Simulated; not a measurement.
## Geometry relaxation, with input and output: AlGaB₂H₅F

AlGaB₂H₅F, computed with RKS BHLYP-D4/def2-SVP.

It belongs to a series of runs on one base structure; here: end point B relaxed.

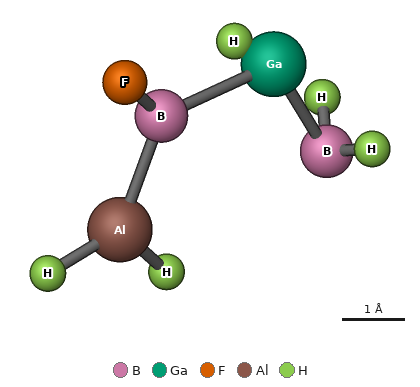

**Figure 1.** The structure as given in the input (ball-and-stick view, seen at an oblique angle). Sticks mark near contacts. Bond lengths as drawn: Al–B 2.07 Å, Al–H 1.56 to 1.63 Å, B–F 1.45 Å, B–Ga 2.19 to 2.37 Å, B–H 1.11 to 1.20 Å and Ga–H 0.75 Å.

Input:
```yaml
crystal:
  periodic: [false, false, false]
  atoms:
    - { symbol: B, position_ang: [-0.7425, 1.7463, 1.6462] }
    - { symbol: Ga, position_ang: [-0.959, -0.4315, 1.5461] }
    - { symbol: B, position_ang: [0.1645, -1.4558, -0.2711] }
    - { symbol: F, position_ang: [0.4756, -2.8622, -0.4612] }
    - { symbol: Al, position_ang: [0.9517, -0.1111, -1.6409] }
    - { symbol: H, position_ang: [-0.08283, 1.36889, 2.45954] }
    - { symbol: H, position_ang: [-1.93339, 1.79143, 1.77813] }
    - { symbol: H, position_ang: [-1.2753, -0.9431, 1.1021] }
    - { symbol: H, position_ang: [0.7314, 1.4787, -1.3574] }
    - { symbol: H, position_ang: [1.7577, -0.6222, -2.8769] }
basis:
  gaussian: { orbitals: def2-SVP }
hamiltonian:
  xc: { name: BHLYP }
  dispersion: d4
relax:
  f_tol: 0.015
  max_steps: 40
```

Machine: 2 threads of Arm Neoverse V2, 24 GiB of memory available, shared host.

Run as:
```bash
dft run input.yaml --threads 2 --pin off --max-ram 3072MiB --backend cpu --events-out ev --progress --plain --runs-dir out
```

What the program printed:
```
The last accepted step is kept in [file] (removed where the run ends without a failure and the disk answers)
Engine: dft, aarch64-unknown-linux-gnu
Functional definition: BHLYP
  parameter a = 0.5
  exchange = (1 - a)*b88_x + a*exact_x
  correlation = lyp_c
1243 factors; integrals over basis functions are off by at most 4.1e-4 eV
mean field evaluation 1: about -63071.6435 eV, gradient 5.3e1 eV
mean field evaluation 2: about -63007.2266 eV, gradient 1.2e2 eV
mean field evaluation 4: about -63081.2731 eV, gradient 2.2e1 eV
mean field evaluation 8: about -63083.1241 eV, gradient 6.9e-1 eV
mean field evaluation 16: about -63083.2081 eV, gradient 3.1e-2 eV
mean field evaluation 32: about -63082.2687 eV, gradient 6.1e0 eV
mean field -63083.20822277 eV, -2318.2651428524 hartree, gradient 3.3e-5 eV, S^2 0.000000; 2 other end points of the search recorded, 0 dependent functions left out
the calculation of the forces begins
reference -63083.20841987 eV, -2318.2651500957 hartree; 34, 34 occupied and 83, 83 virtual orbitals, 1243 factors
relax step   1: F+E_penalty+E_count = -63083.53439855 eV  Δ(F+E_penalty+E_count) = +0.000e0 eV  max|allowed force component| = 7.048e1 eV/Å  Δτ_max = 0.0000 Å  (64 SCF iters, accepted)
these checks for a lower state are left out or cut short: starts, cluster_reference, orbital_swaps, neighbouring_geometries, increment
1243 factors; integrals over basis functions are off by at most 5.9e-4 eV
mean field -63101.20574391 eV, -2318.9265395551 hartree, gradient 2.4e-5 eV, S^2 0.000000; 0 other end points of the search recorded, 0 dependent functions left out
[... from here on the field's lines of each further geometry are left out, up to the last ...]
relax step   2: F+E_penalty+E_count = -63101.53414821 eV  Δ(F+E_penalty+E_count) = -1.800e1 eV  max|allowed force component| = 1.571e1 eV/Å  Δτ_max = 0.1974 Å  (49 SCF iters, accepted)
relax step   3: F+E_penalty+E_count = -63105.15893210 eV  Δ(F+E_penalty+E_count) = -3.625e0 eV  max|allowed force component| = 7.385e0 eV/Å  Δτ_max = 0.1906 Å  (48 SCF iters, accepted)
relax step   4: F+E_penalty+E_count = -63107.34325972 eV  Δ(F+E_penalty+E_count) = -2.184e0 eV  max|allowed force component| = 2.272e0 eV/Å  Δτ_max = 0.1946 Å  (46 SCF iters, accepted)
relax step   5: F+E_penalty+E_count = -63108.76687467 eV  Δ(F+E_penalty+E_count) = -1.424e0 eV  max|allowed force component| = 1.152e0 eV/Å  Δτ_max = 0.1953 Å  (44 SCF iters, accepted)
relax step   6: F+E_penalty+E_count = -63109.32092311 eV  Δ(F+E_penalty+E_count) = -5.540e-1 eV  max|allowed force component| = 9.796e-1 eV/Å  Δτ_max = 0.1948 Å  (38 SCF iters, accepted)
relax step   7: F+E_penalty+E_count = -63109.59904749 eV  Δ(F+E_penalty+E_count) = -2.781e-1 eV  max|allowed force component| = 6.341e-1 eV/Å  Δτ_max = 0.1995 Å  (36 SCF iters, accepted)
relax step   8: F+E_penalty+E_count = -63109.81261705 eV  Δ(F+E_penalty+E_count) = -2.136e-1 eV  max|allowed force component| = 2.523e-1 eV/Å  Δτ_max = 0.1949 Å  (36 SCF iters, accepted)
relax step   9: F+E_penalty+E_count = -63109.89576446 eV  Δ(F+E_penalty+E_count) = -8.315e-2 eV  max|allowed force component| = 7.778e-1 eV/Å  Δτ_max = 0.1950 Å  (35 SCF iters, accepted)
relax step  10: F+E_penalty+E_count = -63109.92014713 eV  Δ(F+E_penalty+E_count) = -2.438e-2 eV  max|allowed force component| = 7.343e-1 eV/Å  Δτ_max = 0.1722 Å  (36 SCF iters, accepted)
relax step  11: F+E_penalty+E_count = -63109.94939980 eV  Δ(F+E_penalty+E_count) = -2.925e-2 eV  max|allowed force component| = 4.891e-1 eV/Å  Δτ_max = 0.1402 Å  (34 SCF iters, accepted)
relax step  12: F+E_penalty+E_count = -63109.96984538 eV  Δ(F+E_penalty+E_count) = -2.045e-2 eV  max|allowed force component| = 3.149e-1 eV/Å  Δτ_max = 0.0718 Å  (36 SCF iters, accepted)
relax step  13: F+E_penalty+E_count = -63109.98727471 eV  Δ(F+E_penalty+E_count) = -1.743e-2 eV  max|allowed force component| = 2.953e-1 eV/Å  Δτ_max = 0.1268 Å  (35 SCF iters, accepted)
relax step  14: F+E_penalty+E_count = -63110.01034617 eV  Δ(F+E_penalty+E_count) = -2.307e-2 eV  max|allowed force component| = 1.369e-1 eV/Å  Δτ_max = 0.2000 Å  (36 SCF iters, accepted)
relax step  15: F+E_penalty+E_count = -63110.03165518 eV  Δ(F+E_penalty+E_count) = -2.131e-2 eV  max|allowed force component| = 1.033e-1 eV/Å  Δτ_max = 0.2000 Å  (34 SCF iters, accepted)
relax step  16: F+E_penalty+E_count = -63110.04303789 eV  Δ(F+E_penalty+E_count) = -1.138e-2 eV  max|allowed force component| = 3.097e-1 eV/Å  Δτ_max = 0.1952 Å  (34 SCF iters, accepted)
relax step  17: F+E_penalty+E_count = -63109.96961941 eV  Δ(F+E_penalty+E_count) = +7.342e-2 eV  max|allowed force component| = 8.109e-1 eV/Å  Δτ_max = 0.1951 Å  (36 SCF iters, rejected (line search))
relax step  18: F+E_penalty+E_count = -63110.05648573 eV  Δ(F+E_penalty+E_count) = -1.345e-2 eV  max|allowed force component| = 1.570e-1 eV/Å  Δτ_max = 0.0976 Å  (35 SCF iters, accepted)
relax step  19: F+E_penalty+E_count = -63110.05892694 eV  Δ(F+E_penalty+E_count) = -2.441e-3 eV  max|allowed force component| = 2.139e-1 eV/Å  Δτ_max = 0.1000 Å  (35 SCF iters, accepted)
relax step  20: F+E_penalty+E_count = -63110.07139478 eV  Δ(F+E_penalty+E_count) = -1.247e-2 eV  max|allowed force component| = 1.375e-1 eV/Å  Δτ_max = 0.1343 Å  (34 SCF iters, accepted)
relax step  21: F+E_penalty+E_count = -63110.07531968 eV  Δ(F+E_penalty+E_count) = -3.925e-3 eV  max|allowed force component| = 1.512e-1 eV/Å  Δτ_max = 0.1236 Å  (35 SCF iters, accepted)
relax step  22: F+E_penalty+E_count = -63110.07845600 eV  Δ(F+E_penalty+E_count) = -3.136e-3 eV  max|allowed force component| = 1.361e-1 eV/Å  Δτ_max = 0.0501 Å  (33 SCF iters, accepted)
relax step  23: F+E_penalty+E_count = -63110.08284490 eV  Δ(F+E_penalty+E_count) = -4.389e-3 eV  max|allowed force component| = 1.392e-1 eV/Å  Δτ_max = 0.1316 Å  (33 SCF iters, accepted)
relax step  24: F+E_penalty+E_count = -63110.08396146 eV  Δ(F+E_penalty+E_count) = -1.117e-3 eV  max|allowed force component| = 1.133e-1 eV/Å  Δτ_max = 0.0512 Å  (33 SCF iters, accepted)
relax step  25: F+E_penalty+E_count = -63110.08543120 eV  Δ(F+E_penalty+E_count) = -1.470e-3 eV  max|allowed force component| = 1.227e-1 eV/Å  Δτ_max = 0.0676 Å  (33 SCF iters, accepted)
relax step  26: F+E_penalty+E_count = -63110.08652610 eV  Δ(F+E_penalty+E_count) = -1.095e-3 eV  max|allowed force component| = 1.186e-1 eV/Å  Δτ_max = 0.0453 Å  (34 SCF iters, accepted)
relax step  27: F+E_penalty+E_count = -63110.08812978 eV  Δ(F+E_penalty+E_count) = -1.604e-3 eV  max|allowed force component| = 1.105e-1 eV/Å  Δτ_max = 0.0635 Å  (33 SCF iters, accepted)
relax step  28: F+E_penalty+E_count = -63110.08899943 eV  Δ(F+E_penalty+E_count) = -8.697e-4 eV  max|allowed force component| = 1.158e-2 eV/Å  Δτ_max = 0.0296 Å  (34 SCF iters, accepted)
relax step  29: F+E_penalty+E_count = -63110.08934892 eV  Δ(F+E_penalty+E_count) = -3.495e-4 eV  max|allowed force component| = 3.344e-2 eV/Å  Δτ_max = 0.0591 Å  (33 SCF iters, accepted)
relax step  30: F+E_penalty+E_count = -63110.08943054 eV  Δ(F+E_penalty+E_count) = -8.162e-5 eV  max|allowed force component| = 5.098e-2 eV/Å  Δτ_max = 0.0506 Å  (33 SCF iters, accepted)
relax step  31: F+E_penalty+E_count = -63110.08959418 eV  Δ(F+E_penalty+E_count) = -1.636e-4 eV  max|allowed force component| = 3.140e-2 eV/Å  Δτ_max = 0.0138 Å  (27 SCF iters, accepted)
relax step  32: F+E_penalty+E_count = -63110.08976671 eV  Δ(F+E_penalty+E_count) = -1.725e-4 eV  max|allowed force component| = 1.512e-2 eV/Å  Δτ_max = 0.0216 Å  (27 SCF iters, accepted)
relax step  33: F+E_penalty+E_count = -63110.08983758 eV  Δ(F+E_penalty+E_count) = -7.087e-5 eV  max|allowed force component| = 1.737e-2 eV/Å  Δτ_max = 0.0215 Å  (27 SCF iters, accepted)
relax step  34: F+E_penalty+E_count = -63110.08993138 eV  Δ(F+E_penalty+E_count) = -9.380e-5 eV  max|allowed force component| = 2.803e-2 eV/Å  Δτ_max = 0.0537 Å  (33 SCF iters, accepted)
relax step  35: F+E_penalty+E_count = -63110.08998134 eV  Δ(F+E_penalty+E_count) = -4.996e-5 eV  max|allowed force component| = 3.233e-2 eV/Å  Δτ_max = 0.0219 Å  (27 SCF iters, accepted)
relax step  36: F+E_penalty+E_count = -63110.09006055 eV  Δ(F+E_penalty+E_count) = -7.920e-5 eV  max|allowed force component| = 2.445e-2 eV/Å  Δτ_max = 0.0377 Å  (34 SCF iters, accepted)
the calculation of the forces begins
reference -63109.80005245 eV, -2319.2423745688 hartree; 34, 34 occupied and 83, 83 virtual orbitals, 1244 factors
relax step  37: F+E_penalty+E_count = -63110.09007673 eV  Δ(F+E_penalty+E_count) = -1.618e-5 eV  max|allowed force component| = 1.310e-2 eV/Å  Δτ_max = 0.0114 Å  (27 SCF iters, accepted)
1244 factors; integrals over basis functions are off by at most 7.7e-4 eV
mean field evaluation 288: about -63109.7998 eV, gradient 2.6e-5 eV
```

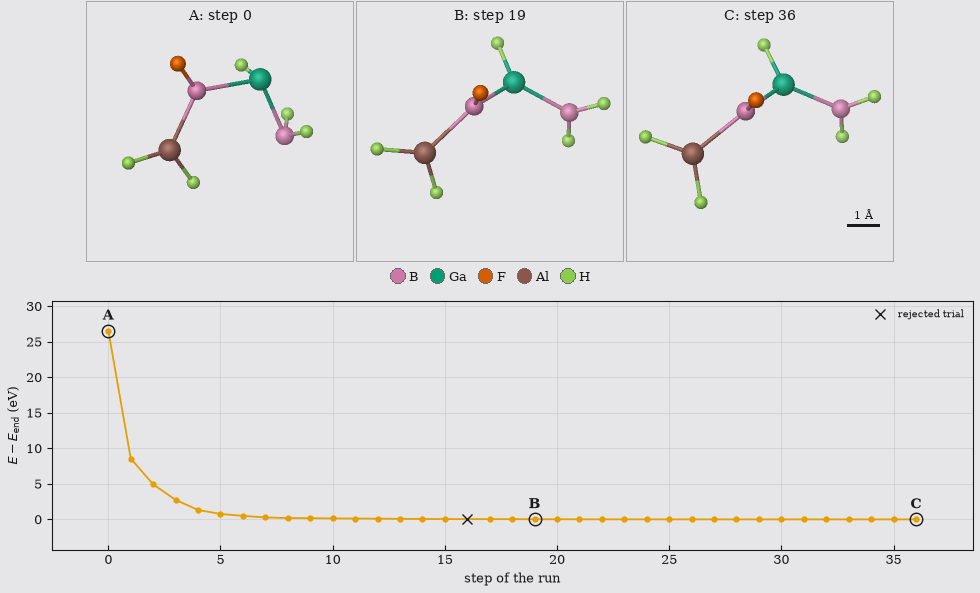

**Figure 2.** Frames of the relaxation (ball-and-stick view, seen at a tilt) above the curves, on which the letters mark them (the first geometry is step 0 here and step 1 in the log).

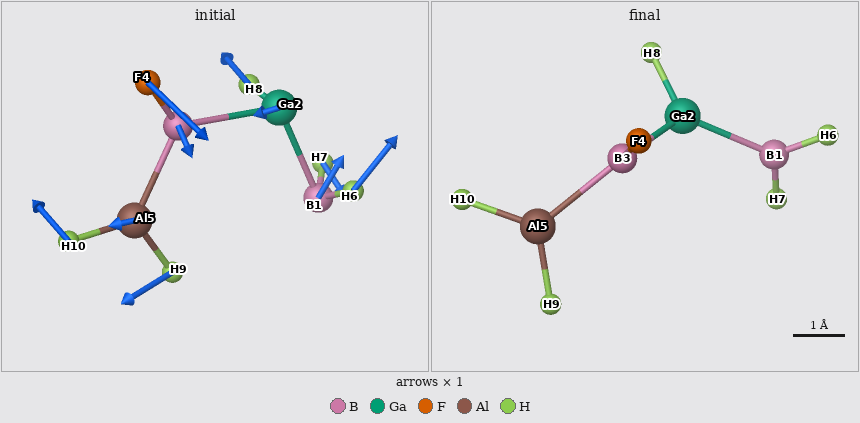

**Figure 3.** Before (left) and after (right) the relaxation, at one scale (ball-and-stick view, seen at a tilt). The blue arrows give the displacements, at true length. The largest move after the best rigid fit is that of F4, 1.71 Å. By element the largest moves are F 1.71 Å, H 1.47 Å, B 1.00 Å, Ga 0.57 Å, Al 0.56 Å. Among the contacts that change: Ga2–H8 0.748 → 1.581 Å, Ga2–B3 2.369 → 2.137 Å, B3–F4 1.453 → 1.331 Å, B1–Ga2 2.191 → 2.076 Å. Among the angles that change: B3–Ga2–H8 56.6° → 116.2°, Ga2–B1–H6 75.8° → 122.1°, Ga2–B1–H7 86.8° → 122.1°. After 36 geometry steps the energy has fallen by 26.556 eV. Largest force component: 70 eV/Å at the start, 0.013 eV/Å at the end. The line search rejected the trial step at point 16 (counted from 0) and went back. (Atoms are counted from 1 in the order of the input.)

```
mean field -63109.79983237 eV, -2319.2423664810 hartree, gradient 2.6e-5 eV, S^2 0.000000; 1 other end points of the search recorded, 0 dependent functions left out
the calculation of the forces begins
reference -63109.80005245 eV, -2319.2423745688 hartree; 34, 34 occupied and 83, 83 virtual orbitals, 1244 factors
Total energy: -63110.09029681 eV, -2319.2530408521 hartree
Atom 0 at    -1.051386     1.153703     2.397082 Å, force     0.004789     0.005123    -0.003684 eV/Å
Atom 1 at    -0.961432    -0.409265     1.033132 Å, force    -0.009168    -0.008296     0.000359 eV/Å
Atom 2 at     0.729889    -0.926197    -0.166182 Å, force    -0.008748     0.013104     0.003871 eV/Å
Atom 3 at     1.644330    -1.712323     0.397577 Å, force     0.004109    -0.005903     0.000026 eV/Å
Atom 4 at     1.016639    -0.253059    -2.201332 Å, force     0.008327    -0.002255    -0.011271 eV/Å
Atom 5 at    -0.814986     0.995660     3.564289 Å, force    -0.001699     0.000993    -0.003814 eV/Å
Atom 6 at    -1.316420     2.277684     2.063142 Å, force    -0.000436    -0.007259     0.003961 eV/Å
Atom 7 at    -2.282130    -1.238067     0.770598 Å, force     0.007221     0.005345     0.001928 eV/Å
Atom 8 at     1.541678     1.212843    -2.495940 Å, force    -0.003910    -0.003948     0.003490 eV/Å
Atom 9 at     0.581698    -1.141559    -3.437796 Å, force    -0.000486     0.003098     0.005134 eV/Å
Dipole moment:     0.037069     0.053883     0.044548 e Å
```

Trajectory as extended XYZ (Å, eV, eV/Å), 10 of the 37 frames kept, from step=1 to step=37:
```
10
Properties=species:S:1:pos:R:3:forces:R:3 step=1 energy=-63083.53440
B    -0.7425    1.7463    1.6462   -1.9486  -3.8084   0.2876
Ga   -0.9590   -0.4315    1.5461   42.5403  70.0283  56.0705
B     0.1645   -1.4558   -0.2711    1.0216  -3.3084  -0.0508
F     0.4756   -2.8622   -0.4612   -1.2001   3.7876   1.0716
Al    0.9517   -0.1111   -1.6409   -0.2886   1.0072  -0.6034
H    -0.0828    1.3689    2.4595    2.6259   1.6384   2.3685
H    -1.9334    1.7914    1.7781   -0.0655   1.6158  -1.0494
H    -1.2753   -0.9431    1.1021  -43.1118 -70.4844 -57.7891
H     0.7314    1.4787   -1.3574    0.0714  -0.5484  -0.0845
H     1.7577   -0.6222   -2.8769    0.3555   0.0722  -0.2209
10
Properties=species:S:1:pos:R:3:forces:R:3 step=5 energy=-63108.76688
B    -0.8323    1.5176    1.8534   -0.6218  -0.5561   1.1009
Ga   -0.6511   -0.3779    1.2658    0.5978  -0.9653  -0.8693
B     0.2723   -1.4550   -0.2439    0.5160   0.2309  -0.0106
F     0.3970   -2.7552   -0.3638    0.0262  -0.3082   0.2193
Al    0.8975   -0.0792   -1.7257   -0.0656  -0.0199  -0.4529
H     0.0589    1.6925    2.6402   -0.3223   1.1005  -0.0019
H    -1.9110    2.0458    1.6776    0.8936   0.6321  -0.0554
H    -1.6906   -1.5020    1.0896   -1.1524  -0.3451   0.3252
H     0.7294    1.4584   -1.3661   -0.0398   0.0042  -0.1113
H     1.8179   -0.5857   -2.9025    0.1684   0.2268  -0.1440
10
Properties=species:S:1:pos:R:3:forces:R:3 step=9 energy=-63109.89576
B    -0.8175    1.3240    2.0625   -0.0306   0.0419  -0.1280
Ga   -0.9696   -0.5541    1.1426   -0.0817  -0.2246  -0.0306
B     0.4032   -1.4226   -0.2780    0.2861  -0.4764   0.2140
F     0.8380   -2.6816   -0.1060   -0.2753   0.7778  -0.0889
Al    1.0888   -0.1266   -1.8863   -0.1213   0.0583  -0.1042
H    -0.0162    1.6943    2.8763   -0.0530  -0.1347   0.0706
H    -1.5995    2.1644    1.6930    0.0897  -0.0102  -0.0244
H    -2.3399   -1.3488    1.3017    0.0862   0.0830   0.0819
H     0.5917    1.3796   -1.6836    0.0900  -0.1120  -0.0403
H     1.9088   -0.4693   -3.1977    0.0100  -0.0032   0.0498
10
Properties=species:S:1:pos:R:3:forces:R:3 step=13 energy=-63109.98727
B    -0.8393    1.2348    2.0612   -0.0238   0.2953  -0.0684
Ga   -1.1068   -0.6170    1.1536   -0.0375   0.0519   0.0807
B     0.3542   -1.2682   -0.2533    0.1570  -0.0728  -0.0475
F     0.9959   -2.4062   -0.0069   -0.0365   0.0420   0.0111
Al    1.0407   -0.0668   -1.9405   -0.0279   0.0106  -0.0913
H    -0.1616    1.4359    3.0387   -0.1241  -0.0279  -0.0733
H    -1.3226    2.2223    1.5385    0.1373  -0.2457   0.1783
H    -2.4199   -1.4359    1.4411   -0.0215  -0.0228  -0.0372
H     0.7000    1.4841   -1.9197    0.0143  -0.0320   0.0037
H     1.8472   -0.6236   -3.1881   -0.0372   0.0013   0.0437
10
Properties=species:S:1:pos:R:3:forces:R:3 step=17 energy=-63109.96962 accepted=F
B    -0.8711    1.2083    2.2794   -0.6811   0.0812   0.7888
Ga   -1.0349   -0.4829    1.0790    0.2881   0.1274   0.0063
B     0.6160   -1.0539   -0.1528   -0.2532  -0.7039  -0.3018
F     1.3760   -2.0764    0.2564   -0.0437   0.4283  -0.0461
Al    0.9748   -0.2017   -2.1443    0.3899   0.0733   0.1282
H    -0.6377    1.1453    3.4918    0.0806   0.1231  -0.8109
H    -1.1864    2.2997    1.8449    0.3266  -0.2232   0.1243
H    -2.4254   -1.2398    0.9756    0.1627   0.0896  -0.0184
H     0.8548    1.3810   -2.2586   -0.0769  -0.0875  -0.0896
H     1.4216   -1.0202   -3.4469   -0.1929   0.0916   0.2192
10
Properties=species:S:1:pos:R:3:forces:R:3 step=21 energy=-63110.07532
B    -0.9480    1.1769    2.3409   -0.0627   0.0433   0.1166
Ga   -0.9927   -0.4350    1.0318   -0.0999  -0.0539   0.0234
B     0.6707   -1.0481   -0.1446    0.0569  -0.0525  -0.0763
F     1.5388   -1.9210    0.3599   -0.0552   0.0659  -0.0075
Al    0.9918   -0.2351   -2.1355    0.0112  -0.0670  -0.0945
H    -0.7097    1.0559    3.5182   -0.0200   0.0295  -0.1512
H    -1.1511    2.2991    1.9500    0.0483  -0.0708   0.0513
H    -2.3903   -1.1432    0.7636    0.1272   0.0563   0.0180
H     0.9224    1.3409   -2.3157    0.0161  -0.0386  -0.0122
H     1.1559   -1.1310   -3.4440   -0.0218   0.0879   0.1323
10
Properties=species:S:1:pos:R:3:forces:R:3 step=25 energy=-63110.08543
B    -1.0072    1.1540    2.4072    0.0433  -0.0007  -0.0114
Ga   -0.9826   -0.4000    1.0294    0.0271   0.0177  -0.0010
B     0.7013   -0.9618   -0.1589    0.0694  -0.0985   0.0778
F     1.6080   -1.7723    0.3907   -0.1189   0.1227  -0.0893
Al    0.9895   -0.2627   -2.1911    0.0860   0.0484  -0.0685
H    -0.8185    0.9783    3.5800   -0.0090  -0.0083   0.0074
H    -1.1682    2.2955    2.0680   -0.0226   0.0022   0.0019
H    -2.3427   -1.1384    0.7181   -0.0187  -0.0170  -0.0086
H     1.1763    1.2943   -2.4682   -0.0291  -0.1001   0.0277
H     0.9319   -1.2276   -3.4507   -0.0274   0.0337   0.0639
10
Properties=species:S:1:pos:R:3:forces:R:3 step=29 energy=-63110.08935
B    -1.0292    1.1437    2.4217   -0.0031   0.0005   0.0125
Ga   -0.9780   -0.3841    1.0168    0.0093   0.0037  -0.0054
B     0.7221   -0.9146   -0.1643    0.0110  -0.0334   0.0150
F     1.6362   -1.6961    0.4077   -0.0175   0.0188  -0.0019
Al    1.0133   -0.2691   -2.2077   -0.0076   0.0140  -0.0284
H    -0.8274    0.9417    3.5890    0.0011   0.0044  -0.0113
H    -1.2332    2.2876    2.1145   -0.0021  -0.0040   0.0024
H    -2.3219   -1.1543    0.7034    0.0029   0.0001   0.0000
H     1.3480    1.2483   -2.5254    0.0005  -0.0229   0.0002
H     0.7581   -1.2437   -3.4311    0.0056   0.0188   0.0168
10
Properties=species:S:1:pos:R:3:forces:R:3 step=33 energy=-63110.08984
B    -1.0413    1.1438    2.4190    0.0072  -0.0027  -0.0029
Ga   -0.9737   -0.3875    1.0185    0.0157   0.0022   0.0009
B     0.7280   -0.9108   -0.1652   -0.0174   0.0136  -0.0080
F     1.6450   -1.6831    0.4124    0.0100  -0.0109   0.0084
Al    1.0163   -0.2678   -2.2108   -0.0025  -0.0011   0.0072
H    -0.8197    0.9506    3.5836   -0.0021  -0.0015   0.0022
H    -1.2732    2.2820    2.1118   -0.0045   0.0053  -0.0020
H    -2.3074   -1.1784    0.7170   -0.0083  -0.0060  -0.0015
H     1.4369    1.2260   -2.5293    0.0020   0.0018  -0.0005
H     0.6771   -1.2154   -3.4324   -0.0002  -0.0007  -0.0037
10
Properties=species:S:1:pos:R:3:forces:R:3 step=37 energy=-63110.09008
B    -1.0514    1.1537    2.3971    0.0048   0.0051  -0.0037
Ga   -0.9614   -0.4093    1.0331   -0.0092  -0.0083   0.0004
B     0.7299   -0.9262   -0.1662   -0.0087   0.0131   0.0039
F     1.6443   -1.7123    0.3976    0.0041  -0.0059   0.0000
Al    1.0166   -0.2531   -2.2013    0.0083  -0.0023  -0.0113
H    -0.8150    0.9957    3.5643   -0.0017   0.0010  -0.0038
H    -1.3164    2.2777    2.0631   -0.0004  -0.0073   0.0040
H    -2.2821   -1.2381    0.7706    0.0072   0.0053   0.0019
H     1.5417    1.2128   -2.4959   -0.0039  -0.0039   0.0035
H     0.5817   -1.1416   -3.4378   -0.0005   0.0031   0.0051
```

Key numbers:

- outcome: converged
- total energy: −63110.0903 eV
- mean-field energy: −63109.8001 eV
- largest force (length of the vector) at the end: 0.016 eV/Å
- wall time: 2.1 min (CPU time 4.1 min)
- peak memory: 0.29 GiB
